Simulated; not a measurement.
# Ge on the Si site in SiC: how the atoms around it move

Ge on the Si site in SiC, a crystal with space group F4̄3m: neutral, in a supercell of 54 atoms. The atoms were relaxed with PBE.

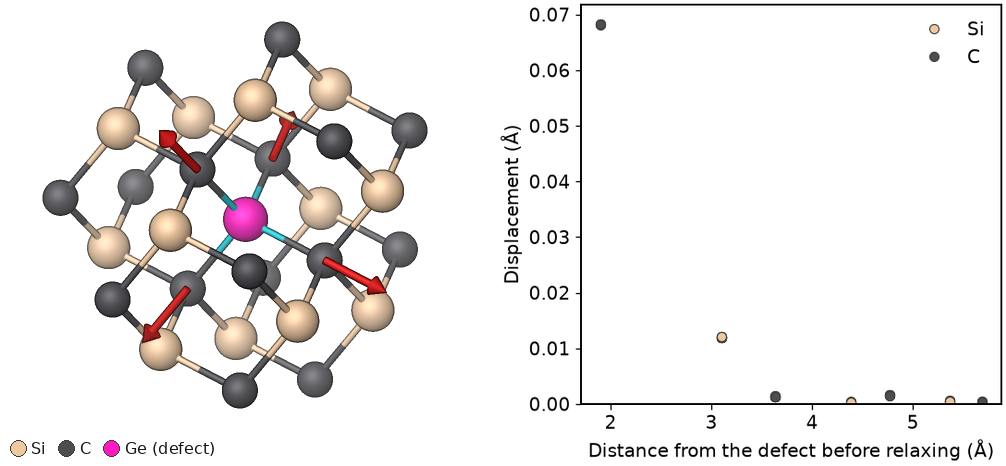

Left: the surroundings of the defect before relaxing, with arrows 22 times as long as the displacements. Right: how far each other atom moves.

The nearest neighbours of the Ge atom are four C. Their distance from it grows from 1.90 to 1.96 Å on average. The largest displacement of another atom is 0.07 Å; beyond 4.6 Å, half the shortest distance between a defect and its periodic image, no atom moves by more than 0.01 Å.

The run (relaxation of atoms, PBE, Si26GeC27, 54 atoms, k-mesh 1×1×1, cutoff 420 eV) took 12 s on 4 threads of Arm Neoverse V2, shared host.
